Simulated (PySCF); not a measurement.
# C₂H₆N₂OSi: core binding energies at several levels of theory, part 2 of 4

PySCF 2.14.0. Atoms count from 0. The steps go on from the part before.

## (4) Core-electron binding energies: PBE0, X2C

Job settings and geometry (Å):

```
{"job": {"kind": "xps", "xc": "PBE0"}, "charge": 0, "multiplicity": 1}
C      1.479093    -1.497140     1.665246
C      0.844972    -0.817299     0.878314
Si    -0.085791     0.217649    -0.343258
N     -0.285803     1.876281     0.000672
N     -1.640673    -0.495312    -0.386275
O      0.846826     0.221914    -1.723765
H      2.035531    -2.090755     2.368964
H      0.459945     2.533671    -0.188646
H     -0.909819     2.188218     0.732938
H     -1.760449    -1.480746    -0.186986
H     -2.356548    -0.139331    -1.008831
H      1.413923    -0.548272    -1.820458
```

Method: delta-SCF UKS PBE0, pcX-2 on the ionised atom, pcseg-1 elsewhere, spin-free X2C.

The log of the run:

```text
ground state, core basis on atom 0 (C), 149 functions
  cycle   1  E = -554.18518346  |g| = 8.08e-01
  cycle   2  E = -554.07583865  |g| = 1.10e+00
  cycle   3  E = -554.31409184  |g| = 1.37e-01
  cycle   4  E = -554.31774368  |g| = 5.35e-02
  cycle   5  E = -554.31820681  |g| = 2.96e-02
  cycle   6  E = -554.31842355  |g| = 5.63e-03
  cycle   7  E = -554.31843129  |g| = 1.55e-03
  cycle   8  E = -554.31843012  |g| = 2.25e-04
  E(ground) = -554.31895786 Eh
hole in C 1s of atom 0
  cycle   1  E = -543.09201716  |g| = 1.51e+00
  cycle   2  E = -539.66550783  |g| = 2.58e+00
  cycle   3  E = -543.25142243  |g| = 8.89e-01
  cycle   4  E = -543.54170336  |g| = 5.00e-01
  cycle   5  E = -543.63259184  |g| = 2.48e-01
  cycle   6  E = -543.65872103  |g| = 5.05e-02
  cycle   7  E = -543.66009345  |g| = 2.07e-02
  cycle   8  E = -543.66033541  |g| = 1.04e-02
  cycle   9  E = -543.66044239  |g| = 4.82e-03
  cycle  10  E = -543.66050068  |g| = 2.83e-03
  cycle  11  E = -543.66053324  |g| = 1.06e-03
  cycle  12  E = -543.66053548  |g| = 6.27e-04
  cycle  13  E = -543.66053633  |g| = 1.44e-04
  E(ion) = -543.66098236 Eh   <S^2> = 0.8043   hole on atom = 1.000   binding energy = 290.018 eV
ground state, core basis on atom 1 (C), 149 functions
  cycle   1  E = -554.31961329  |g| = 6.14e-02
  cycle   2  E = -554.31909436  |g| = 5.06e-02
  cycle   3  E = -554.31921097  |g| = 4.58e-02
  cycle   4  E = -554.31974214  |g| = 1.92e-03
  cycle   5  E = -554.31974489  |g| = 2.63e-04
  E(ground) = -554.32019186 Eh
hole in C 1s of atom 1
  cycle   1  E = -543.10986263  |g| = 1.51e+00
  cycle   2  E = -542.27826494  |g| = 1.88e+00
  cycle   3  E = -543.50123359  |g| = 6.23e-01
  cycle   4  E = -543.63954872  |g| = 2.49e-01
  cycle   5  E = -543.67001873  |g| = 5.42e-02
  cycle   6  E = -543.67151698  |g| = 2.47e-02
  cycle   7  E = -543.67189651  |g| = 7.44e-03
  cycle   8  E = -543.67205584  |g| = 5.42e-03
  cycle   9  E = -543.67215842  |g| = 3.76e-03
  cycle  10  E = -543.67219575  |g| = 1.21e-03
  cycle  11  E = -543.67219754  |g| = 4.60e-04
  E(ion) = -543.67259841 Eh   <S^2> = 0.8092   hole on atom = 1.000   binding energy = 289.736 eV
ground state, core basis on atom 2 (Si), 160 functions
  cycle   1  E = -554.40070076  |g| = 2.14e-01
  cycle   2  E = -554.40090641  |g| = 4.51e-02
  cycle   3  E = -554.40105932  |g| = 2.84e-02
  cycle   4  E = -554.40121407  |g| = 3.17e-03
  cycle   5  E = -554.40121715  |g| = 1.33e-03
  cycle   6  E = -554.40121773  |g| = 2.96e-04
  E(ground) = -554.40133723 Eh
hole in Si 1s of atom 2
  cycle   1  E = -485.51998489  |g| = 4.39e+00
  cycle   2  E = -485.73100222  |g| = 2.01e+00
  cycle   3  E = -486.01982348  |g| = 1.04e+00
  cycle   4  E = -486.44207582  |g| = 5.15e-01
  cycle   5  E = -486.56812498  |g| = 1.52e-01
  cycle   6  E = -486.57892728  |g| = 3.24e-02
  cycle   7  E = -486.57930724  |g| = 1.10e-02
  cycle   8  E = -486.57936252  |g| = 2.40e-03
  cycle   9  E = -486.57936494  |g| = 8.39e-04
  cycle  10  E = -486.57936542  |g| = 3.00e-04
  E(ion) = -486.57948927 Eh   <S^2> = 0.7515   hole on atom = 1.000   binding energy = 1845.526 eV
hole in Si 2p of atom 2
  cycle   1  E = -550.13699792  |g| = 1.24e+00
  cycle   2  E = -549.98960441  |g| = 1.12e+00
  cycle   3  E = -550.31700085  |g| = 5.22e-01
  cycle   4  E = -550.44104828  |g| = 1.69e-01
  cycle   5  E = -550.45432011  |g| = 4.68e-02
  cycle   6  E = -550.45524943  |g| = 1.49e-02
  cycle   7  E = -550.45534172  |g| = 2.41e-03
  cycle   8  E = -550.45534491  |g| = 8.10e-04
  cycle   9  E = -550.45534417  |g| = 3.98e-04
  E(ion) = -550.45547336 Eh   <S^2> = 0.7520   hole on atom = 1.003   binding energy = 107.372 eV
  2p3/2 = 107.142 eV   2p1/2 = 107.760 eV
ground state, core basis on atom 3 (N), 149 functions
  cycle   1  E = -554.32918220  |g| = 7.42e-02
  cycle   2  E = -554.32913842  |g| = 2.50e-02
  cycle   3  E = -554.32904381  |g| = 3.21e-02
  cycle   4  E = -554.32926034  |g| = 6.64e-03
  cycle   5  E = -554.32927066  |g| = 9.52e-04
  cycle   6  E = -554.32927058  |g| = 1.58e-04
  E(ground) = -554.32978946 Eh
hole in N 1s of atom 3
  cycle   1  E = -538.79251235  |g| = 1.87e+00
  cycle   2  E = -538.54349231  |g| = 1.80e+00
  cycle   3  E = -539.45211260  |g| = 2.84e-01
  cycle   4  E = -539.45363248  |g| = 2.36e-01
  cycle   5  E = -539.48156531  |g| = 4.10e-02
  cycle   6  E = -539.48230894  |g| = 1.51e-02
  cycle   7  E = -539.48240440  |g| = 2.98e-03
  cycle   8  E = -539.48240926  |g| = 1.39e-03
  cycle   9  E = -539.48240997  |g| = 4.41e-04
  E(ion) = -539.48276840 Eh   <S^2> = 0.7598   hole on atom = 1.000   binding energy = 404.008 eV
ground state, core basis on atom 5 (O), 149 functions
  cycle   1  E = -554.34718055  |g| = 9.18e-02
  cycle   2  E = -554.34701944  |g| = 4.27e-02
  cycle   3  E = -554.34700188  |g| = 4.33e-02
  cycle   4  E = -554.34734752  |g| = 6.91e-03
  cycle   5  E = -554.34735739  |g| = 1.65e-03
  cycle   6  E = -554.34735844  |g| = 2.93e-04
  E(ground) = -554.34721771 Eh
hole in O 1s of atom 5
  cycle   1  E = -533.78697670  |g| = 2.23e+00
  cycle   2  E = -533.57811285  |g| = 2.02e+00
  cycle   3  E = -534.55059863  |g| = 3.51e-01
  cycle   4  E = -534.54821775  |g| = 3.09e-01
  cycle   5  E = -534.59567255  |g| = 6.74e-02
  cycle   6  E = -534.59777200  |g| = 2.10e-02
  cycle   7  E = -534.59795883  |g| = 5.21e-03
  cycle   8  E = -534.59797203  |g| = 1.34e-03
  cycle   9  E = -534.59797342  |g| = 5.02e-04
  cycle  10  E = -534.59797391  |g| = 3.19e-04
  E(ion) = -534.59762512 Eh   <S^2> = 0.7578   hole on atom = 1.000   binding energy = 537.414 eV
```

It took 51 s on 1 thread of Arm Neoverse V1, shared host; peak memory 0.67 GiB.

Binding energies by hole, beside the orbital energy of the ground state; the difference holds orbital relaxation and, for a density functional, its self-interaction error:

| hole | stands for | environment | ΔSCF (eV; 2p as the shell's mean) | −ε (eV) | ⟨S²⟩ |
| --- | --- | --- | --- | --- | --- |
| C1s on C0 | C0 | terminal alkyne carbon | 290.02 | 278.5 | 0.804 |
| C1s on C1 | C1 | alkyne carbon | 289.74 | 278.1 | 0.809 |
| Si1s on Si2 | Si2 | silicon bonded to C, 2 N, O | 1845.53 | 1807.3 | 0.752 |
| Si2p on Si2 | Si2 | silicon bonded to C, 2 N, O | 107.35 | 100.0 | 0.752 |
| N1s on N3 | N3, N4 | nitrogen bonded to Si, 2 H | 404.01 | 390.9 | 0.760 |
| O1s on O5 | O5 | oxygen bonded to Si, H | 537.41 | 522.7 | 0.758 |

Each hole run stands for the others of its class of like atoms.

With the spin-orbit splitting: Si2 2p3/2 107.14, 2p1/2 107.76 eV. The table gives each 2p level as the mean over the whole 2p shell (two parts 2p3/2, one part 2p1/2), which differs a little from the single hole in the log.

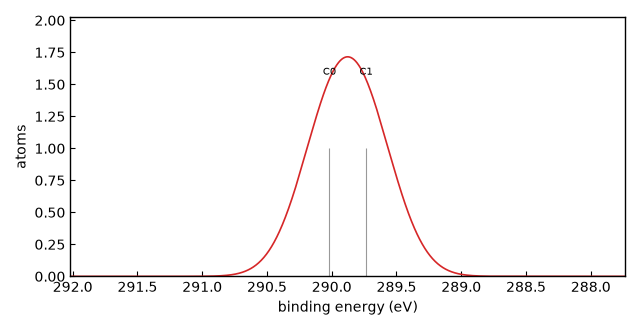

The C1s photoelectron lines, weighted by the number of atoms. Lines are broadened to a width of 0.60 eV (Gaussian).

## (5) Core holes by ΔSCF: PBE, X2C

The job, as its differences from that of step 4:

```diff
@@ -1,2 +1,2 @@
-{"job": {"kind": "xps", "xc": "PBE0"}, "charge": 0, "multiplicity": 1}
+{"job": {"kind": "xps", "xc": "PBE"}, "charge": 0, "multiplicity": 1}
 C      1.479093    -1.497140     1.665246
```

With the program's defaults for keys left out, this is: delta-SCF UKS PBE, pcX-2 on the ionised atom, pcseg-1 elsewhere, spin-free X2C.

The log of the run:

```text
ground state, core basis on atom 0 (C), 149 functions
  cycle   1  E = -554.07551173  |g| = 1.00e+00
  cycle   2  E = -553.52443269  |g| = 1.88e+00
  cycle   3  E = -554.25848402  |g| = 3.24e-01
  cycle   4  E = -554.28031882  |g| = 1.45e-01
  cycle   5  E = -554.28259695  |g| = 1.07e-01
  cycle   6  E = -554.28544570  |g| = 1.93e-02
  cycle   7  E = -554.28553321  |g| = 5.11e-03
  cycle   8  E = -554.28553818  |g| = 9.63e-04
  cycle   9  E = -554.28554017  |g| = 1.98e-04
  E(ground) = -554.28615457 Eh
hole in C 1s of atom 0
  cycle   1  E = -543.07661094  |g| = 1.52e+00
  cycle   2  E = -538.13359161  |g| = 2.84e+00
  cycle   3  E = -542.89140311  |g| = 1.19e+00
  cycle   4  E = -543.34353453  |g| = 7.84e-01
  cycle   5  E = -543.54934245  |g| = 4.57e-01
  cycle   6  E = -543.63138944  |g| = 1.52e-01
  cycle   7  E = -543.64723534  |g| = 4.37e-02
  cycle   8  E = -543.64750818  |g| = 3.86e-02
  cycle   9  E = -543.64812319  |g| = 4.20e-03
  cycle  10  E = -543.64813026  |g| = 3.14e-03
  cycle  11  E = -543.64813661  |g| = 1.18e-03
  cycle  12  E = -543.64813960  |g| = 3.30e-04
  E(ion) = -543.64865176 Eh   <S^2> = 0.7822   hole on atom = 1.000   binding energy = 289.461 eV
ground state, core basis on atom 1 (C), 149 functions
  cycle   1  E = -554.28649405  |g| = 7.66e-02
  cycle   2  E = -554.28445475  |g| = 9.31e-02
  cycle   3  E = -554.28477944  |g| = 8.56e-02
  cycle   4  E = -554.28667274  |g| = 1.04e-02
  cycle   5  E = -554.28669918  |g| = 1.54e-03
  cycle   6  E = -554.28670084  |g| = 3.29e-04
  E(ground) = -554.28720422 Eh
hole in C 1s of atom 1
  cycle   1  E = -543.09252390  |g| = 1.52e+00
  cycle   2  E = -537.63180572  |g| = 2.91e+00
  cycle   3  E = -542.61253753  |g| = 1.31e+00
  cycle   4  E = -543.46801526  |g| = 6.38e-01
  cycle   5  E = -543.56877208  |g| = 4.25e-01
  cycle   6  E = -543.62819751  |g| = 1.94e-01
  cycle   7  E = -543.65615967  |g| = 4.55e-02
  cycle   8  E = -543.65642014  |g| = 3.92e-02
  cycle   9  E = -543.65724030  |g| = 7.68e-03
  cycle  10  E = -543.65728648  |g| = 2.27e-03
  cycle  11  E = -543.65729080  |g| = 2.05e-03
  cycle  12  E = -543.65729388  |g| = 9.72e-04
  cycle  13  E = -543.65729443  |g| = 2.89e-04
  E(ion) = -543.65775055 Eh   <S^2> = 0.7830   hole on atom = 1.000   binding energy = 289.242 eV
ground state, core basis on atom 2 (Si), 160 functions
  cycle   1  E = -554.36748800  |g| = 2.74e-01
  cycle   2  E = -554.36743199  |g| = 7.06e-02
  cycle   3  E = -554.36750222  |g| = 5.73e-02
  cycle   4  E = -554.36805206  |g| = 2.31e-02
  cycle   5  E = -554.36818209  |g| = 7.07e-03
  cycle   6  E = -554.36819409  |g| = 1.72e-03
  cycle   7  E = -554.36819333  |g| = 2.72e-04
  E(ground) = -554.36834876 Eh
hole in Si 1s of atom 2
  cycle   1  E = -485.52379967  |g| = 4.42e+00
  cycle   2  E = -484.89503114  |g| = 2.61e+00
  cycle   3  E = -485.02684224  |g| = 1.65e+00
  cycle   4  E = -486.14381476  |g| = 9.04e-01
  cycle   5  E = -486.52929460  |g| = 3.55e-01
  cycle   6  E = -486.58910945  |g| = 1.07e-01
  cycle   7  E = -486.59343770  |g| = 4.47e-02
  cycle   8  E = -486.59440587  |g| = 9.07e-03
  cycle   9  E = -486.59445113  |g| = 2.74e-03
  cycle  10  E = -486.59445604  |g| = 6.55e-04
  cycle  11  E = -486.59445591  |g| = 5.29e-04
  cycle  12  E = -486.59445598  |g| = 9.63e-05
  E(ion) = -486.59461051 Eh   <S^2> = 0.7512   hole on atom = 1.000   binding energy = 1844.217 eV
hole in Si 2p of atom 2
  cycle   1  E = -550.11634662  |g| = 1.25e+00
  cycle   2  E = -549.44899839  |g| = 1.58e+00
  cycle   3  E = -550.05003287  |g| = 8.53e-01
  cycle   4  E = -550.37723466  |g| = 3.48e-01
  cycle   5  E = -550.43362149  |g| = 1.09e-01
  cycle   6  E = -550.43852325  |g| = 4.24e-02
  cycle   7  E = -550.43932508  |g| = 8.92e-03
  cycle   8  E = -550.43936678  |g| = 2.10e-03
  cycle   9  E = -550.43936867  |g| = 5.48e-04
  cycle  10  E = -550.43937079  |g| = 4.36e-04
  E(ion) = -550.43952977 Eh   <S^2> = 0.7514   hole on atom = 1.002   binding energy = 106.909 eV
  2p3/2 = 106.673 eV   2p1/2 = 107.298 eV
ground state, core basis on atom 3 (N), 149 functions
  cycle   1  E = -554.29615564  |g| = 9.33e-02
  cycle   2  E = -554.29585301  |g| = 4.53e-02
  cycle   3  E = -554.29496401  |g| = 7.54e-02
  cycle   4  E = -554.29616620  |g| = 2.39e-02
  cycle   5  E = -554.29630485  |g| = 3.54e-03
  cycle   6  E = -554.29631102  |g| = 6.54e-04
  cycle   7  E = -554.29631122  |g| = 3.19e-04
  E(ground) = -554.29694645 Eh
hole in N 1s of atom 3
  cycle   1  E = -538.77015390  |g| = 1.88e+00
  cycle   2  E = -536.07884853  |g| = 2.71e+00
  cycle   3  E = -539.17201660  |g| = 7.05e-01
  cycle   4  E = -539.29353345  |g| = 5.45e-01
  cycle   5  E = -539.34735119  |g| = 4.59e-01
  cycle   6  E = -539.45724139  |g| = 1.03e-01
  cycle   7  E = -539.46143523  |g| = 4.09e-02
  cycle   8  E = -539.46215379  |g| = 1.12e-02
  cycle   9  E = -539.46219888  |g| = 4.07e-03
  cycle  10  E = -539.46220558  |g| = 1.47e-03
  cycle  11  E = -539.46220660  |g| = 3.22e-04
  E(ion) = -539.46261689 Eh   <S^2> = 0.7580   hole on atom = 1.000   binding energy = 403.663 eV
ground state, core basis on atom 5 (O), 149 functions
  cycle   1  E = -554.31392571  |g| = 1.13e-01
  cycle   2  E = -554.31330887  |g| = 6.62e-02
  cycle   3  E = -554.31254659  |g| = 8.96e-02
  cycle   4  E = -554.31398284  |g| = 2.34e-02
  cycle   5  E = -554.31411993  |g| = 3.52e-03
  cycle   6  E = -554.31412234  |g| = 7.73e-04
  cycle   7  E = -554.31412512  |g| = 2.20e-04
  E(ground) = -554.31391251 Eh
hole in O 1s of atom 5
  cycle   1  E = -533.76281280  |g| = 2.25e+00
  cycle   2  E = -531.26023206  |g| = 2.83e+00
  cycle   3  E = -534.17730708  |g| = 8.82e-01
  cycle   4  E = -534.34533956  |g| = 6.65e-01
  cycle   5  E = -534.44985641  |g| = 4.79e-01
  cycle   6  E = -534.56708469  |g| = 1.44e-01
  cycle   7  E = -534.57582479  |g| = 4.53e-02
  cycle   8  E = -534.57692784  |g| = 9.24e-03
  cycle   9  E = -534.57696965  |g| = 3.31e-03
  cycle  10  E = -534.57697387  |g| = 1.61e-03
  cycle  11  E = -534.57697380  |g| = 3.58e-04
  E(ion) = -534.57644826 Eh   <S^2> = 0.7563   hole on atom = 1.000   binding energy = 537.084 eV
```

Run time: 27 s. Hardware: 1 thread of Arm Neoverse V1, shared host; peak memory 0.55 GiB.

The holes in one table. −ε is the ground-state orbital energy:

| hole | stands for | environment | ΔSCF (eV; 2p as the shell's mean) | −ε (eV) | ⟨S²⟩ |
| --- | --- | --- | --- | --- | --- |
| C1s on C0 | C0 | terminal alkyne carbon | 289.46 | 269.1 | 0.782 |
| C1s on C1 | C1 | alkyne carbon | 289.24 | 268.7 | 0.783 |
| Si1s on Si2 | Si2 | silicon bonded to C, 2 N, O | 1844.22 | 1784.0 | 0.751 |
| Si2p on Si2 | Si2 | silicon bonded to C, 2 N, O | 106.88 | 94.4 | 0.751 |
| N1s on N3 | N3, N4 | nitrogen bonded to Si, 2 H | 403.66 | 380.1 | 0.758 |
| O1s on O5 | O5 | oxygen bonded to Si, H | 537.08 | 510.2 | 0.756 |

Each hole run stands for the others of its class of like atoms.

With the spin-orbit splitting: Si2 2p3/2 106.67, 2p1/2 107.30 eV. The table gives each 2p level as the mean over the whole 2p shell (two parts 2p3/2, one part 2p1/2), which differs a little from the single hole in the log.

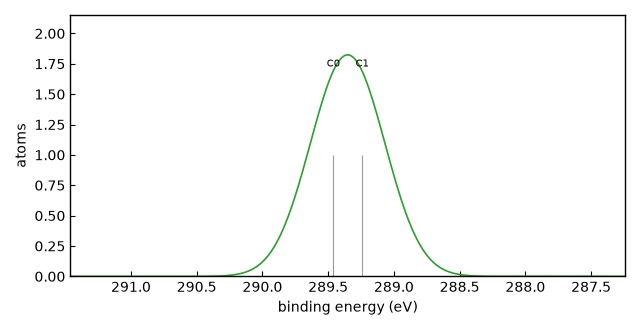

The C1s photoelectron lines, weighted by the number of atoms. Lines are broadened to a width of 0.60 eV (Gaussian).

## (6) X-ray photoelectron lines: HF, X2C

The job, as its differences from that of step 5:

```diff
@@ -1,2 +1,2 @@
-{"job": {"kind": "xps", "xc": "PBE"}, "charge": 0, "multiplicity": 1}
+{"job": {"kind": "xps", "xc": "HF"}, "charge": 0, "multiplicity": 1}
 C      1.479093    -1.497140     1.665246
```

Level: delta-SCF UKS HF, pcX-2 on the ionised atom, pcseg-1 elsewhere, spin-free X2C.

The log of the run:

```text
ground state, core basis on atom 0 (C), 149 functions
  cycle   1  E = -552.52201457  |g| = 5.80e-01
  cycle   2  E = -552.59543407  |g| = 2.83e-01
  cycle   3  E = -552.61096320  |g| = 7.37e-02
  cycle   4  E = -552.61244851  |g| = 1.11e-02
  cycle   5  E = -552.61248957  |g| = 3.69e-03
  cycle   6  E = -552.61249344  |g| = 1.11e-03
  cycle   7  E = -552.61249400  |g| = 3.89e-04
  E(ground) = -552.61249400 Eh
hole in C 1s of atom 0
  cycle   1  E = -541.36584913  |g| = 1.48e+00
  cycle   2  E = -541.60408235  |g| = 9.66e-01
  cycle   3  E = -541.91195947  |g| = 2.11e-01
  cycle   4  E = -541.93160072  |g| = 5.44e-02
  cycle   5  E = -541.93399997  |g| = 2.81e-02
  cycle   6  E = -541.93606790  |g| = 2.59e-02
  cycle   7  E = -541.93873272  |g| = 2.37e-02
  cycle   8  E = -541.94498291  |g| = 1.74e-02
  cycle   9  E = -541.94659686  |g| = 4.60e-03
  cycle  10  E = -541.94659395  |g| = 2.88e-03
  cycle  11  E = -541.94661565  |g| = 1.11e-03
  cycle  12  E = -541.94661704  |g| = 7.66e-04
  cycle  13  E = -541.94661936  |g| = 2.31e-04
  E(ion) = -541.94661936 Eh   <S^2> = 1.2284   hole on atom = 1.000   binding energy = 290.233 eV
ground state, core basis on atom 1 (C), 149 functions
  cycle   1  E = -552.61435416  |g| = 2.72e-02
  cycle   2  E = -552.61443132  |g| = 8.33e-03
  cycle   3  E = -552.61444292  |g| = 5.54e-03
  cycle   4  E = -552.61445012  |g| = 3.47e-04
  E(ground) = -552.61445012 Eh
hole in C 1s of atom 1
  cycle   1  E = -541.39254110  |g| = 1.49e+00
  cycle   2  E = -541.60545340  |g| = 9.82e-01
  cycle   3  E = -541.92900292  |g| = 2.30e-01
  cycle   4  E = -541.95152207  |g| = 4.97e-02
  cycle   5  E = -541.95369485  |g| = 2.69e-02
  cycle   6  E = -541.95593529  |g| = 2.52e-02
  cycle   7  E = -541.95905485  |g| = 2.34e-02
  cycle   8  E = -541.96535556  |g| = 1.72e-02
  cycle   9  E = -541.96670800  |g| = 1.06e-02
  cycle  10  E = -541.96650190  |g| = 9.82e-03
  cycle  11  E = -541.96699157  |g| = 8.87e-04
  cycle  12  E = -541.96699053  |g| = 8.39e-04
  cycle  13  E = -541.96699316  |g| = 1.89e-04
  E(ion) = -541.96699316 Eh   <S^2> = 1.2497   hole on atom = 1.000   binding energy = 289.732 eV
ground state, core basis on atom 2 (Si), 160 functions
  cycle   1  E = -552.69833462  |g| = 8.17e-02
  cycle   2  E = -552.69886995  |g| = 1.21e-02
  cycle   3  E = -552.69889926  |g| = 3.56e-03
  cycle   4  E = -552.69890245  |g| = 7.83e-04
  cycle   5  E = -552.69890277  |g| = 2.42e-04
  E(ground) = -552.69890277 Eh
hole in Si 1s of atom 2
  cycle   1  E = -483.72484620  |g| = 4.32e+00
  cycle   2  E = -484.61333356  |g| = 1.03e+00
  cycle   3  E = -484.73436420  |g| = 1.99e-01
  cycle   4  E = -484.74855514  |g| = 8.50e-02
  cycle   5  E = -484.75203874  |g| = 1.28e-02
  cycle   6  E = -484.75214275  |g| = 4.38e-03
  cycle   7  E = -484.75216462  |g| = 1.64e-03
  cycle   8  E = -484.75216859  |g| = 9.25e-04
  cycle   9  E = -484.75217046  |g| = 5.86e-04
  cycle  10  E = -484.75217169  |g| = 4.91e-04
  E(ion) = -484.75217169 Eh   <S^2> = 0.7533   hole on atom = 1.000   binding energy = 1848.925 eV
hole in Si 2p of atom 2
  cycle   1  E = -548.44339939  |g| = 1.22e+00
  cycle   2  E = -548.68692051  |g| = 4.66e-01
  cycle   3  E = -548.74375509  |g| = 1.12e-01
  cycle   4  E = -548.74926218  |g| = 3.33e-02
  cycle   5  E = -548.74987403  |g| = 8.52e-03
  cycle   6  E = -548.74994071  |g| = 3.68e-03
  cycle   7  E = -548.74996256  |g| = 1.83e-03
  cycle   8  E = -548.74996937  |g| = 1.27e-03
  cycle   9  E = -548.74997510  |g| = 1.06e-03
  cycle  10  E = -548.74997970  |g| = 1.01e-03
  cycle  11  E = -548.74998604  |g| = 9.64e-04
  cycle  12  E = -548.75000174  |g| = 8.64e-04
  cycle  13  E = -548.75003278  |g| = 6.20e-04
  cycle  14  E = -548.75005247  |g| = 3.15e-04
  E(ion) = -548.75005247 Eh   <S^2> = 0.7680   hole on atom = 1.002   binding energy = 107.454 eV
  2p3/2 = 107.246 eV   2p1/2 = 107.841 eV
ground state, core basis on atom 3 (N), 149 functions
  cycle   1  E = -552.62394496  |g| = 3.14e-02
  cycle   2  E = -552.62405668  |g| = 6.43e-03
  cycle   3  E = -552.62406492  |g| = 3.82e-03
  cycle   4  E = -552.62406828  |g| = 7.05e-04
  cycle   5  E = -552.62406849  |g| = 3.32e-04
  E(ground) = -552.62406849 Eh
hole in N 1s of atom 3
  cycle   1  E = -537.08435776  |g| = 1.84e+00
  cycle   2  E = -537.52219374  |g| = 9.71e-01
  cycle   3  E = -537.76586746  |g| = 1.01e-01
  cycle   4  E = -537.76933545  |g| = 2.34e-02
  cycle   5  E = -537.76975211  |g| = 1.52e-02
  cycle   6  E = -537.76999884  |g| = 6.66e-03
  cycle   7  E = -537.77006447  |g| = 2.53e-03
  cycle   8  E = -537.77007122  |g| = 9.50e-04
  cycle   9  E = -537.77007244  |g| = 2.91e-04
  E(ion) = -537.77007244 Eh   <S^2> = 0.7741   hole on atom = 1.000   binding energy = 404.198 eV
ground state, core basis on atom 5 (O), 149 functions
  cycle   1  E = -552.64326789  |g| = 4.09e-02
  cycle   2  E = -552.64342090  |g| = 1.07e-02
  cycle   3  E = -552.64343881  |g| = 5.07e-03
  cycle   4  E = -552.64344387  |g| = 5.50e-04
  cycle   5  E = -552.64344396  |g| = 2.51e-04
  E(ground) = -552.64344396 Eh
hole in O 1s of atom 5
  cycle   1  E = -532.08360007  |g| = 2.20e+00
  cycle   2  E = -532.61816226  |g| = 1.13e+00
  cycle   3  E = -532.88349635  |g| = 9.80e-02
  cycle   4  E = -532.88626132  |g| = 2.31e-02
  cycle   5  E = -532.88659465  |g| = 1.40e-02
  cycle   6  E = -532.88676144  |g| = 5.77e-03
  cycle   7  E = -532.88679698  |g| = 2.22e-03
  cycle   8  E = -532.88680155  |g| = 8.59e-04
  cycle   9  E = -532.88680264  |g| = 3.37e-04
  E(ion) = -532.88680264 Eh   <S^2> = 0.7678   hole on atom = 1.000   binding energy = 537.606 eV
```

Run time: 32 s. Hardware: 1 thread of Arm Neoverse V1, shared host; peak memory 0.54 GiB.

Binding energies by hole, beside the orbital energy of the ground state; the difference holds orbital relaxation and, for a density functional, its self-interaction error:

| hole | stands for | environment | ΔSCF (eV; 2p as the shell's mean) | −ε (eV) | ⟨S²⟩ |
| --- | --- | --- | --- | --- | --- |
| C1s on C0 | C0 | terminal alkyne carbon | 290.23 (doubtful) | 306.0 | 1.228 |
| C1s on C1 | C1 | alkyne carbon | 289.73 (doubtful) | 305.4 | 1.250 |
| Si1s on Si2 | Si2 | silicon bonded to C, 2 N, O | 1848.92 | 1876.9 | 0.753 |
| Si2p on Si2 | Si2 | silicon bonded to C, 2 N, O | 107.44 | 115.8 | 0.768 |
| N1s on N3 | N3, N4 | nitrogen bonded to Si, 2 H | 404.20 | 422.9 | 0.774 |
| O1s on O5 | O5 | oxygen bonded to Si, H | 537.61 | 559.5 | 0.768 |

Each hole run stands for the others of its class of like atoms.

Doubtful: the ion did not converge, its hole moved, or its ⟨S²⟩ is well above 0.75.

With the spin-orbit splitting: Si2 2p3/2 107.25, 2p1/2 107.84 eV. The table gives each 2p level as the mean over the whole 2p shell (two parts 2p3/2, one part 2p1/2), which differs a little from the single hole in the log.

(Part 2 of 4 ends here.)
